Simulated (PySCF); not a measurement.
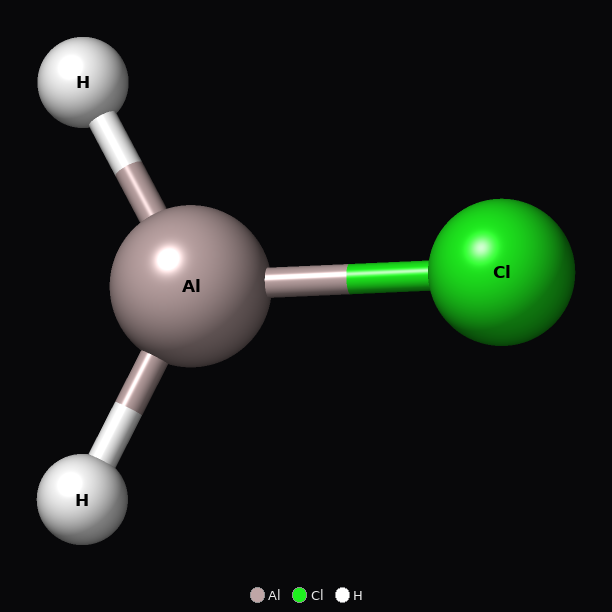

Ball-and-stick drawing of a structure.

The computed structure is the end point of a PBE0-D3(BJ)/def2-SVP optimisation. No frequency run is at hand to confirm it as a minimum.

What is the molecular formula?

AlClH₂, 4 atoms: 1 aluminium, 1 chlorine and 2 hydrogen.

Give the symmetry (Schoenflies symbol).

C2v.

Give a SMILES string for it.

[AlH2][Cl]

How many bonds of each kind are drawn?

2 Al–H, 1 Al–Cl.

Time and hardware: the PBE0-D3(BJ)/def2-SVP geometry optimisation behind this (4 atoms in its input) took 3.6 s (wall time) on one thread (processor not recorded).
